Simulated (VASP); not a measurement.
## Run report: N, molecular dynamics (part 1 of 6)

- system: N (disordered cell, 24 atoms in the cell)
- method: Kohn-Sham DFT of a periodic cell, LDA, VASP PAW LDA potentials, recommended, no spin polarisation (VASP 6.6.1)

It belongs to a series of runs on one base structure; here: dynamics from the last frame of the run before.

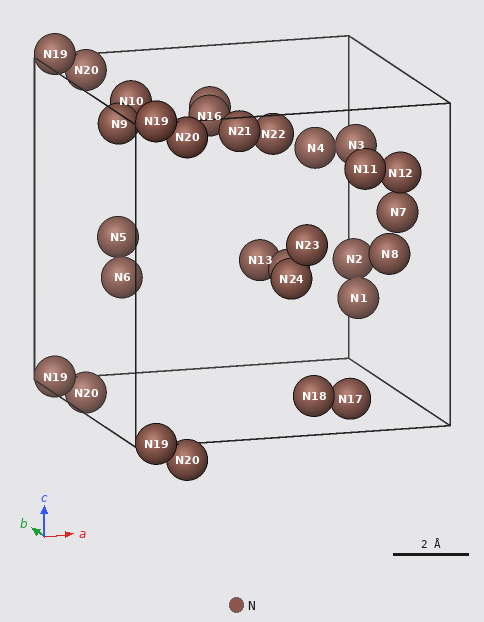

Figure 1. The starting structure (spheres-only view of the cell of the calculation, seen slightly off an axis; atoms are numbered from 1 in the order of the input).

INCAR:
```
SYSTEM = N
PREC     = Accurate       ! precision mode
ENCUT    = 520            ! plane-wave cutoff, eV
EDIFF    = 1E-5           ! SCF threshold, eV
ISMEAR   = -1             ! smearing method
SIGMA    = 0.05           ! smearing width, eV
LREAL    = Auto         
LASPH    = .TRUE.         ! aspherical terms in the spheres
NELM     = 80             ! most SCF steps
ALGO     = Normal         ! electronic algorithm
ISIF     = 2              ! what is computed and relaxed
LWAVE    = .FALSE.        ! write WAVECAR
LCHARG   = .TRUE.         ! write CHGCAR
GGA      = CA             ! functional
IBRION   = 0              ! ionic algorithm
NSW      = 40             ! ionic steps
POTIM    = 1.0            ! step
TEBEG    = 700.0        
TEEND    = 700.0        
ISYM     = 0            
NELMIN   = 4            
RANDOM_SEED= 446034 0 0   
MDALGO   = 2            
SMASS    = 0
```

KPOINTS:
```
regular mesh
0
G
  1 1 1
  0 0 0
```

POSCAR:
```
N
1.0
    8.8620950000      0.0000000000      0.0000000000
    0.0000000000      8.8620950000      0.0000000000
    0.0000000000      0.0000000000      8.8620950000
N
24
Direct
    0.9312548800      0.6929187500      0.2554484900
    0.9326725200      0.7438615400      0.3654411200
    0.9219571700      0.6882809900      0.7318168400
    0.8051405700      0.7257299300      0.7230700400
    0.2378622600      0.9140581500      0.4455652900
    0.2438886800      0.8951903800      0.3233094700
    0.9284093000      0.2972036800      0.6051517500
    0.8931867100      0.2678745400      0.4837978500
    0.0588796200      0.3521034600      0.9264699600
    0.1279474300      0.4454707200      0.9718540700
    0.7479074200      0.0559551100      0.8015825200
    0.8649195800      0.0708779700      0.7791624300
    0.5674762500      0.5353707300      0.4304894800
    0.6253197400      0.4283523300      0.4198630500
    0.4779364700      0.7515727100      0.8656880100
    0.4391730700      0.6374513300      0.8659286000
    0.6931325400      1.0340417500      0.0971271100
    0.5736259400      1.0229158100      0.1159458100
    0.0620672100      0.9919166700      1.0082931800
    0.1672893600      1.0125011300      0.9472937300
    0.4243151800      0.2931523500      0.8904910800
    0.5423625400      0.3282911200      0.8670557100
    0.5591952600      0.0444959700      0.5800626100
    0.5214344400      0.0820088200      0.4708698500
```

Run on 1 thread of AMD EPYC (Zen 5), 176 GiB of memory available, shared host.

Command:
```bash
cat potpaw_LDA.64/N/POTCAR > POTCAR
mpirun -np 1 vasp_gam > vasp.out
```

OSZICAR:
```
N       E                     dE             d eps       ncg     rms          rms(c)
DAV:   1     0.112285655257E+04    0.11229E+04   -0.60150E+04   154   0.145E+03
DAV:   2    -0.715791412945E+02   -0.11944E+04   -0.11714E+04   195   0.326E+02
DAV:   3    -0.218061956062E+03   -0.14648E+03   -0.14560E+03   164   0.125E+02
DAV:   4    -0.222113667894E+03   -0.40517E+01   -0.40386E+01   180   0.208E+01
DAV:   5    -0.222296704393E+03   -0.18304E+00   -0.18290E+00   220   0.368E+00    0.281E+01
DAV:   6    -0.212182056835E+03    0.10115E+02   -0.15535E+01   180   0.143E+01    0.159E+01
DAV:   7    -0.209841513042E+03    0.23405E+01   -0.95896E+00   180   0.114E+01    0.432E+00
DAV:   8    -0.209770513646E+03    0.70999E-01   -0.91184E-01   164   0.350E+00    0.826E-01
DAV:   9    -0.209767187876E+03    0.33258E-02   -0.41269E-02   180   0.777E-01    0.403E-01
DAV:  10    -0.209768381808E+03   -0.11939E-02   -0.34621E-03   172   0.316E-01    0.135E-01
DAV:  11    -0.209768962771E+03   -0.58096E-03   -0.19153E-03   196   0.243E-01    0.794E-02
DAV:  12    -0.209769092791E+03   -0.13002E-03   -0.79660E-04   172   0.143E-01    0.456E-02
DAV:  13    -0.209769397887E+03   -0.30510E-03   -0.24751E-04   196   0.143E-01    0.192E-02
DAV:  14    -0.209769459880E+03   -0.61993E-04   -0.24474E-04   172   0.897E-02    0.225E-02
DAV:  15    -0.209769480087E+03   -0.20207E-04   -0.10800E-04   172   0.419E-02    0.119E-02
DAV:  16    -0.209769483070E+03   -0.29831E-05   -0.75483E-06   124   0.116E-02
      1 T=   726. E= -.20761225E+03 F= -.20976948E+03 E0= -.20976948E+03  EK= 0.21572E+01 SP= 0.00E+00 SK= 0.00E+00
       N       E                     dE             d eps       ncg     rms          rms(c)
DAV:   1    -0.210064110453E+03   -0.29463E+00   -0.11982E+01   146   0.153E+01    0.106E+00
DAV:   2    -0.210074988624E+03   -0.10878E-01   -0.25759E-01   204   0.201E+00    0.789E-01
DAV:   3    -0.210068159256E+03    0.68294E-02   -0.27938E-02   180   0.741E-01    0.470E-01
DAV:   4    -0.210066834079E+03    0.13252E-02   -0.52209E-03   196   0.359E-01    0.201E-01
DAV:   5    -0.210066752405E+03    0.81673E-04   -0.77432E-04   196   0.115E-01    0.548E-02
DAV:   6    -0.210066741577E+03    0.10828E-04   -0.98932E-05   196   0.430E-02    0.204E-02
DAV:   7    -0.210066740900E+03    0.67706E-06   -0.10406E-05   124   0.141E-02
      2 T=   794. E= -.20770502E+03 F= -.21006674E+03 E0= -.21006674E+03  EK= 0.23595E+01 SP= 0.21E-02 SK= 0.17E-03
       N       E                     dE             d eps       ncg     rms          rms(c)
DAV:   1    -0.210224339960E+03   -0.15760E+00   -0.58966E-01   170   0.466E+00    0.466E-01
DAV:   2    -0.210232079085E+03   -0.77391E-02   -0.94265E-02   180   0.124E+00    0.304E-01
DAV:   3    -0.210231478027E+03    0.60106E-03   -0.30904E-03   179   0.239E-01    0.238E-01
DAV:   4    -0.210231176206E+03    0.30182E-03   -0.64541E-04   180   0.124E-01    0.115E-01
DAV:   5    -0.210231106670E+03    0.69536E-04   -0.26173E-04   171   0.828E-02    0.231E-02
DAV:   6    -0.210231106009E+03    0.66148E-06   -0.25471E-05   140   0.241E-02
      3 T=   842. E= -.20771325E+03 F= -.21023111E+03 E0= -.21023111E+03  EK= 0.25042E+01 SP= 0.12E-01 SK= 0.21E-02
       N       E                     dE             d eps       ncg     rms          rms(c)
DAV:   1    -0.210127720570E+03    0.10339E+00   -0.14443E-01   202   0.342E+00    0.269E-01
DAV:   2    -0.210131983406E+03   -0.42628E-02   -0.47470E-02   180   0.923E-01    0.170E-01
DAV:   3    -0.210131931969E+03    0.51437E-04   -0.15833E-03   212   0.148E-01    0.120E-01
DAV:   4    -0.210131859950E+03    0.72019E-04   -0.23906E-04   180   0.697E-02    0.637E-02
DAV:   5    -0.210131851494E+03    0.84565E-05   -0.50341E-05   180   0.331E-02
      4 T=   803. E= -.20770673E+03 F= -.21013185E+03 E0= -.21013185E+03  EK= 0.23872E+01 SP= 0.32E-01 SK= 0.63E-02
       N       E                     dE             d eps       ncg     rms          rms(c)
DAV:   1    -0.209850540399E+03    0.28132E+00   -0.16230E-01   186   0.321E+00    0.276E-01
DAV:   2    -0.209854570935E+03   -0.40305E-02   -0.45406E-02   180   0.906E-01    0.184E-01
DAV:   3    -0.209854527732E+03    0.43203E-04   -0.14126E-03   203   0.132E-01    0.128E-01
DAV:   4    -0.209854464783E+03    0.62949E-04   -0.21095E-04   180   0.695E-02    0.599E-02
DAV:   5    -0.209854457767E+03    0.70154E-05   -0.51480E-05   171   0.339E-02
      5 T=   705. E= -.20769124E+03 F= -.20985446E+03 E0= -.20985446E+03  EK= 0.20946E+01 SP= 0.60E-01 SK= 0.90E-02
       N       E                     dE             d eps       ncg     rms          rms(c)
DAV:   1    -0.209620312711E+03    0.23415E+00   -0.17382E-01   188   0.279E+00    0.257E-01
DAV:   2    -0.209623560425E+03   -0.32477E-02   -0.38382E-02   180   0.807E-01    0.163E-01
DAV:   3    -0.209623522353E+03    0.38072E-04   -0.17308E-03   228   0.148E-01    0.106E-01
DAV:   4    -0.209623477144E+03    0.45208E-04   -0.14967E-04   188   0.571E-02    0.599E-02
DAV:   5    -0.209623464204E+03    0.12940E-04   -0.60086E-05   188   0.358E-02    0.181E-02
DAV:   6    -0.209623464117E+03    0.86914E-07   -0.61031E-06   124   0.113E-02
      6 T=   621. E= -.20767981E+03 F= -.20962346E+03 E0= -.20962346E+03  EK= 0.18477E+01 SP= 0.89E-01 SK= 0.74E-02
       N       E                     dE             d eps       ncg     rms          rms(c)
DAV:   1    -0.209609923153E+03    0.13541E-01   -0.11699E-01   210   0.237E+00    0.196E-01
DAV:   2    -0.209612253646E+03   -0.23305E-02   -0.25798E-02   180   0.674E-01    0.119E-01
DAV:   3    -0.209612203056E+03    0.50590E-04   -0.66743E-04   212   0.102E-01    0.802E-02
DAV:   4    -0.209612184267E+03    0.18789E-04   -0.79965E-05   188   0.406E-02    0.484E-02
DAV:   5    -0.209612175463E+03    0.88036E-05   -0.26877E-05   140   0.258E-02
      7 T=   610. E= -.20768143E+03 F= -.20961218E+03 E0= -.20961218E+03  EK= 0.18137E+01 SP= 0.11E+00 SK= 0.42E-02
       N       E                     dE             d eps       ncg     rms          rms(c)
DAV:   1    -0.209801816955E+03   -0.18963E+00   -0.62872E-02   202   0.243E+00    0.171E-01
DAV:   2    -0.209803883840E+03   -0.20669E-02   -0.22689E-02   180   0.635E-01    0.112E-01
DAV:   3    -0.209803863908E+03    0.19932E-04   -0.75125E-04   196   0.926E-02    0.758E-02
DAV:   4    -0.209803844660E+03    0.19248E-04   -0.61961E-05   172   0.351E-02    0.463E-02
DAV:   5    -0.209803837389E+03    0.72712E-05   -0.26194E-05   124   0.254E-02
      8 T=   665. E= -.20769199E+03 F= -.20980384E+03 E0= -.20980384E+03  EK= 0.19780E+01 SP= 0.13E+00 SK= 0.26E-02
       N       E                     dE             d eps       ncg     rms          rms(c)
DAV:   1    -0.210037445720E+03   -0.23360E+00   -0.74985E-02   210   0.280E+00    0.202E-01
DAV:   2    -0.210040058735E+03   -0.26130E-02   -0.29228E-02   180   0.726E-01    0.119E-01
DAV:   3    -0.210039974891E+03    0.83843E-04   -0.71456E-04   187   0.102E-01    0.787E-02
DAV:   4    -0.210039939523E+03    0.35368E-04   -0.11520E-04   180   0.492E-02    0.446E-02
DAV:   5    -0.210039930289E+03    0.92343E-05   -0.30101E-05   148   0.270E-02
      9 T=   736. E= -.20770251E+03 F= -.21003993E+03 E0= -.21003993E+03  EK= 0.21867E+01 SP= 0.15E+00 SK= 0.28E-02
       N       E                     dE             d eps       ncg     rms          rms(c)
DAV:   1    -0.210151415227E+03   -0.11148E+00   -0.90856E-02   210   0.314E+00    0.235E-01
DAV:   2    -0.210154813348E+03   -0.33981E-02   -0.37698E-02   172   0.814E-01    0.151E-01
DAV:   3    -0.210154771868E+03    0.41479E-04   -0.12703E-03   220   0.122E-01    0.106E-01
DAV:   4    -0.210154726423E+03    0.45445E-04   -0.13472E-04   180   0.538E-02    0.610E-02
DAV:   5    -0.210154714801E+03    0.11622E-04   -0.40147E-05   164   0.311E-02    0.220E-02
DAV:   6    -0.210154713831E+03    0.97062E-06   -0.71473E-06   124   0.128E-02
     10 T=   765. E= -.20770781E+03 F= -.21015471E+03 E0= -.21015471E+03  EK= 0.22747E+01 SP= 0.17E+00 SK= 0.48E-02
       N       E                     dE             d eps       ncg     rms          rms(c)
DAV:   1    -0.210061639872E+03    0.93075E-01   -0.12295E-01   227   0.319E+00    0.226E-01
DAV:   2    -0.210065336650E+03   -0.36968E-02   -0.40055E-02   164   0.828E-01    0.160E-01
DAV:   3    -0.210065268847E+03    0.67803E-04   -0.11995E-03   228   0.125E-01    0.112E-01
DAV:   4    -0.210065216614E+03    0.52234E-04   -0.17216E-04   172   0.604E-02    0.634E-02
DAV:   5    -0.210065206066E+03    0.10548E-04   -0.42418E-05   172   0.321E-02    0.276E-02
DAV:   6    -0.210065204002E+03    0.20636E-05   -0.10653E-05   124   0.152E-02
     11 T=   727. E= -.20770468E+03 F= -.21006520E+03 E0= -.21006520E+03  EK= 0.21613E+01 SP= 0.19E+00 SK= 0.71E-02
       N       E                     dE             d eps       ncg     rms          rms(c)
DAV:   1    -0.209818292691E+03    0.24691E+00   -0.20392E-01   202   0.309E+00    0.254E-01
DAV:   2    -0.209822324284E+03   -0.40316E-02   -0.43640E-02   172   0.853E-01    0.174E-01
DAV:   3    -0.209822254498E+03    0.69785E-04   -0.12344E-03   212   0.126E-01    0.121E-01
DAV:   4    -0.209822193854E+03    0.60645E-04   -0.20363E-04   172   0.620E-02    0.620E-02
DAV:   5    -0.209822185678E+03    0.81760E-05   -0.34677E-05   148   0.285E-02
     12 T=   640. E= -.20769302E+03 F= -.20982219E+03 E0= -.20982219E+03  EK= 0.19031E+01 SP= 0.22E+00 SK= 0.70E-02
       N       E                     dE             d eps       ncg     rms          rms(c)
DAV:   1    -0.209604945237E+03    0.21725E+00   -0.22679E-01   202   0.285E+00    0.252E-01
DAV:   2    -0.209607836658E+03   -0.28914E-02   -0.34476E-02   172   0.792E-01    0.153E-01
DAV:   3    -0.209607755794E+03    0.80864E-04   -0.11808E-03   228   0.129E-01    0.100E-01
DAV:   4    -0.209607703901E+03    0.51893E-04   -0.15645E-04   172   0.589E-02    0.464E-02
DAV:   5    -0.209607698177E+03    0.57238E-05   -0.33277E-05   148   0.281E-02
     13 T=   565. E= -.20768085E+03 F= -.20960770E+03 E0= -.20960770E+03  EK= 0.16808E+01 SP= 0.24E+00 SK= 0.38E-02
       N       E                     dE             d eps       ncg     rms          rms(c)
DAV:   1    -0.209607503407E+03    0.20049E-03   -0.14494E-01   186   0.253E+00    0.242E-01
DAV:   2    -0.209610089848E+03   -0.25864E-02   -0.30129E-02   180   0.731E-01    0.141E-01
DAV:   3    -0.209610019909E+03    0.69939E-04   -0.86275E-04   212   0.115E-01    0.998E-02
DAV:   4    -0.209609980457E+03    0.39452E-04   -0.12483E-04   180   0.521E-02    0.503E-02
DAV:   5    -0.209609973177E+03    0.72803E-05   -0.25209E-05   132   0.264E-02
     14 T=   562. E= -.20768026E+03 F= -.20960997E+03 E0= -.20960997E+03  EK= 0.16723E+01 SP= 0.26E+00 SK= 0.80E-03
       N       E                     dE             d eps       ncg     rms          rms(c)
DAV:   1    -0.209837565848E+03   -0.22759E+00   -0.10282E-01   202   0.257E+00    0.209E-01
DAV:   2    -0.209839914886E+03   -0.23490E-02   -0.26021E-02   180   0.691E-01    0.126E-01
DAV:   3    -0.209839867420E+03    0.47465E-04   -0.74089E-04   228   0.105E-01    0.887E-02
DAV:   4    -0.209839833435E+03    0.33985E-04   -0.13003E-04   180   0.524E-02    0.459E-02
DAV:   5    -0.209839827584E+03    0.58513E-05   -0.20018E-05   140   0.229E-02
     15 T=   634. E= -.20769309E+03 F= -.20983983E+03 E0= -.20983983E+03  EK= 0.18848E+01 SP= 0.26E+00 SK= 0.22E-04
       N       E                     dE             d eps       ncg     rms          rms(c)
DAV:   1    -0.210100732868E+03   -0.26090E+00   -0.87120E-02   212   0.291E+00    0.209E-01
DAV:   2    -0.210103385684E+03   -0.26528E-02   -0.29282E-02   179   0.743E-01    0.128E-01
DAV:   3    -0.210103324201E+03    0.61483E-04   -0.84871E-04   220   0.114E-01    0.926E-02
DAV:   4    -0.210103280788E+03    0.43413E-04   -0.20335E-04   179   0.610E-02    0.472E-02
DAV:   5    -0.210103275213E+03    0.55749E-05   -0.30547E-05   156   0.235E-02
     16 T=   717. E= -.20770743E+03 F= -.21010328E+03 E0= -.21010328E+03  EK= 0.21328E+01 SP= 0.26E+00 SK= 0.60E-05
       N       E                     dE             d eps       ncg     rms          rms(c)
DAV:   1    -0.210177663014E+03   -0.74382E-01   -0.91190E-02   194   0.319E+00    0.236E-01
DAV:   2    -0.210180716649E+03   -0.30536E-02   -0.34426E-02   180   0.813E-01    0.146E-01
DAV:   3    -0.210180655929E+03    0.60720E-04   -0.10019E-03   220   0.122E-01    0.106E-01
DAV:   4    -0.210180602305E+03    0.53625E-04   -0.21238E-04   180   0.665E-02    0.502E-02
DAV:   5    -0.210180596816E+03    0.54891E-05   -0.36766E-05   156   0.273E-02
     17 T=   741. E= -.20771108E+03 F= -.21018060E+03 E0= -.21018060E+03  EK= 0.22035E+01 SP= 0.27E+00 SK= 0.22E-03
       N       E                     dE             d eps       ncg     rms          rms(c)
DAV:   1    -0.210006302599E+03    0.17430E+00   -0.14143E-01   210   0.322E+00    0.258E-01
DAV:   2    -0.210010201862E+03   -0.38993E-02   -0.43228E-02   171   0.875E-01    0.170E-01
DAV:   3    -0.210010164208E+03    0.37655E-04   -0.14289E-03   228   0.137E-01    0.121E-01
DAV:   4    -0.210010096713E+03    0.67495E-04   -0.22979E-04   172   0.665E-02    0.637E-02
DAV:   5    -0.210010085912E+03    0.10801E-04   -0.50981E-05   180   0.328E-02    0.290E-02
DAV:   6    -0.210010085041E+03    0.87136E-06   -0.72530E-06   124   0.132E-02
     18 T=   685. E= -.20770188E+03 F= -.21001009E+03 E0= -.21001009E+03  EK= 0.20359E+01 SP= 0.27E+00 SK= 0.51E-03
       N       E                     dE             d eps       ncg     rms          rms(c)
DAV:   1    -0.209722384305E+03    0.28770E+00   -0.19312E-01   212   0.294E+00    0.269E-01
DAV:   2    -0.209725972850E+03   -0.35885E-02   -0.40772E-02   164   0.841E-01    0.164E-01
DAV:   3    -0.209725921675E+03    0.51175E-04   -0.12600E-03   228   0.126E-01    0.110E-01
DAV:   4    -0.209725876585E+03    0.45090E-04   -0.14051E-04   164   0.539E-02    0.567E-02
DAV:   5    -0.209725868038E+03    0.85466E-05   -0.38958E-05   164   0.292E-02
     19 T=   593. E= -.20768721E+03 F= -.20972587E+03 E0= -.20972587E+03  EK= 0.17615E+01 SP= 0.28E+00 SK= 0.11E-03
       N       E                     dE             d eps       ncg     rms          rms(c)
DAV:   1    -0.209547022811E+03    0.17885E+00   -0.16932E-01   202   0.250E+00    0.220E-01
DAV:   2    -0.209549320947E+03   -0.22981E-02   -0.27558E-02   172   0.704E-01    0.138E-01
DAV:   3    -0.209549252197E+03    0.68751E-04   -0.91814E-04   220   0.119E-01    0.903E-02
DAV:   4    -0.209549222539E+03    0.29658E-04   -0.99527E-05   172   0.474E-02    0.497E-02
DAV:   5    -0.209549213293E+03    0.92454E-05   -0.35467E-05   164   0.296E-02
     20 T=   536. E= -.20767916E+03 F= -.20954921E+03 E0= -.20954921E+03  EK= 0.15944E+01 SP= 0.28E+00 SK= 0.48E-03
       N       E                     dE             d eps       ncg     rms          rms(c)
DAV:   1    -0.209602829482E+03   -0.53607E-01   -0.90180E-02   186   0.219E+00    0.177E-01
DAV:   2    -0.209604763584E+03   -0.19341E-02   -0.21409E-02   180   0.615E-01    0.110E-01
DAV:   3    -0.209604733194E+03    0.30389E-04   -0.55078E-04   212   0.893E-02    0.757E-02
DAV:   4    -0.209604718406E+03    0.14788E-04   -0.54151E-05   180   0.339E-02    0.452E-02
DAV:   5    -0.209604712149E+03    0.62571E-05   -0.19150E-05   124   0.226E-02
     21 T=   557. E= -.20768368E+03 F= -.20960471E+03 E0= -.20960471E+03  EK= 0.16553E+01 SP= 0.26E+00 SK= 0.35E-02
       N       E                     dE             d eps       ncg     rms          rms(c)
```

Time and hardware: the LDA dynamics run behind this (24 atoms in its input) took 11 min on one MPI rank of AMD EPYC 9R45 (Zen 5). The machine was shared with other jobs.
